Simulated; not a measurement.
## SrZrO3 (model cell, started as cubic perovskite with Zr in the octahedra), mode at q = (-0.5, -0.5, -0.5) of 194.6i cm⁻¹, pattern of space group no. 140: energy from the parent against largest atomic shift, fitted and tested on a withheld row

System: SrZrO3 (model cell, started as cubic perovskite with Zr in the octahedra), mode at q = (-0.5, -0.5, -0.5) of 194.6i cm⁻¹, pattern of space group no. 140, 2 Sr, 2 Zr and 6 O in the cell. Cell as run: a = 5.792, b = 5.792, c = 5.792 Å, angles 90.0, 60.0, 60.0°, 10 atoms. From the study “SrZrO3 (model cell, started as cubic perovskite with Zr in the octahedra): a soft mode frozen in”.

Method: DFT LDA, scalar-relativistic, plane waves, PAW; PAW set soft_1. Settings shared by all rows: cutoff 420 eV. Each path keeps the symmetry of its pattern, so a lower phase may lie along a pattern not tried. The starting cell was built on a prototype and not taken from a measurement, so the phase need not exist.

Results; the value marked ? is withheld:

| largest atomic shift (Å) | energy from the parent (meV/atom) |
| --- | --- |
| 0 | 0.00 |
| 0.04 | -0.71 |
| 0.08 | -2.80 |
| 0.14 | ? |
| 0.22 | -18.76 |
| 0.32 | -33.55 |
| 0.45 | -45.66 |
| 0.6 | -29.76 |

Q: What energy from the parent should the row at largest atomic shift = 0.14 Å hold? Fit a suitable law to the other rows.

**Law.** Measured from the parent, where it is zero, the energy is expanded in even powers of the amplitude, as for a mode whose two signs are alike. In symbols, E = c2 u² + c4 u⁴ + c6 u⁶, with energy from the parent in meV/atom.

**Fit.** Least squares on 6 rows gives c2 = -442.202, c4 = 1162.67 and c6 = -455.477.

| largest atomic shift (Å) | computed | fit | computed − fit |
| --- | --- | --- | --- |
| 0.04 | -0.71 | -0.705 | -0.005 |
| 0.08 | -2.80 | -2.783 | -0.017 |
| 0.22 | -18.76 | -18.731 | -0.029 |
| 0.32 | -33.55 | -33.579 | 0.029 |
| 0.45 | -45.66 | -45.651 | -0.009 |
| 0.6 | -29.76 | -29.761 | 0.001 |

The quadratic term is negative, so the parent is unstable along this mode; the fit's minimum lies at u = 0.467 Å, 45.9 meV/atom down.

**Prediction.** At largest atomic shift = 0.14 Å the law predicts -8.224 meV/atom. The computed value is -8.26 meV/atom, 0.036 below the prediction. The row lies between fitted rows, so this is an interpolation. The miss is 1.9 times the rms residual of the fit, 0.019.

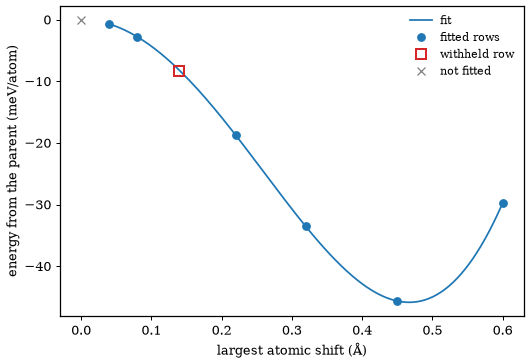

The rows, the fitted law and the withheld row.

Measured cost of this study's runs, whether or not they are used above (LDA, SrZrO3, cutoff 420 eV), all on 4 threads of Intel Xeon 6975P-C (Granite Rapids), shared host:

| run | atoms | k-mesh | q-mesh | runs | wall time |
| --- | --- | --- | --- | --- | --- |
| SCF | 5 | 4×4×4 | – | 1 | 1.1 s |
| cell relaxation | 5 | 6×6×6 | – | 1 | 2.6 s |
| cell relaxation | 5 | 8×8×8 | – | 1 | 1.3 s |
| DFPT phonons | 5 | 8×8×8 | – | 1 | 24 s |
| DFPT phonons | 5 | 8×8×8 | 4×4×4 | 1 | 4.6 min |
| SCF | 10 | 6×6×6 | – | 8 | 1 to 2 s each |

[Hosts, paths, dates, database ids (printed as entryN), source tags and the programs' standing remarks are cut or masked in the printed files.]
